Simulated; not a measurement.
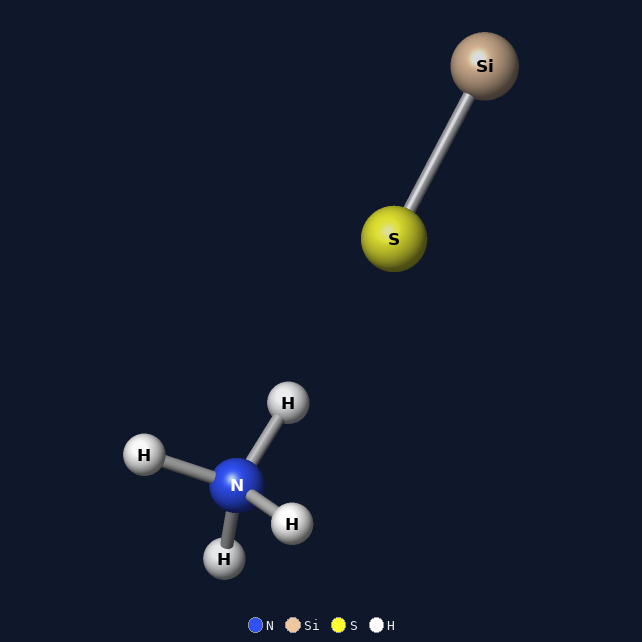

The species has charge +1 and is a spin singlet. The geometry was computed by an optimisation with PBE0-D4/def2-TZVP. No frequency run is at hand to confirm it as a minimum. Level of theory: RKS r2SCAN-D4/def2-TZVPP.

### Give the dispersion correction at this level.

−2.2 kJ/mol.

Timing: the r2SCAN-D4/def2-TZVPP run behind this (7 atoms in its input) took 2.9 s on 2 threads of Arm Neoverse V1. The host was shared, and the program was a development build.
